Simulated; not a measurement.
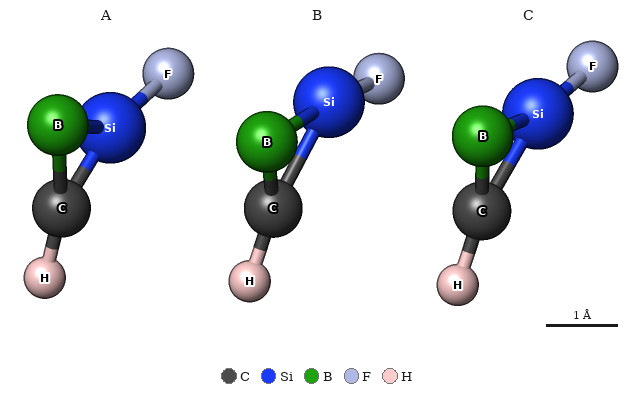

3 geometries from one relaxation of CHBFSi (multiplicity 2), in shuffled order. The picture is a ball-and-stick view, seen from a free direction.



All numbers below come from UKS PBE-D4/def2-SVP. Settings: force threshold 0.03 eV/Å; at most 250 steps.

### Order the frames from highest to lowest energy.

A, C, B. They are steps 0, 2, 10, at +67.9 kcal/mol, +4.53 kcal/mol relative to the last. The Si atom moves most after the best rigid fit: 0.39 Å. Largest moves by element: Si 0.39 Å, B 0.29 Å, H 0.19 Å, F 0.09 Å, C 0.03 Å. Near-neighbour distances that change, for instance: C–Si 1.460 → 1.765 Å, B–C 1.751 → 1.497 Å, B–Si 2.029 → 1.942 Å, F–Si 1.710 → 1.633 Å. Among the angles between lasting bonds that change: C–Si–F 152.2° → 127.3°, B–Si–F 150.3° → 174.6°, Si–C–H 132.0° → 152.6°. After 9 accepted moves (10 points after the start) the energy has fallen by 67.9 kcal/mol. The largest force component goes from 13 to 0.0073 eV/Å. The line search rejected the trial step at point 3 of the run, counted from 0. The run took 14 s on 2 threads of Arm Neoverse V2 (shared host).
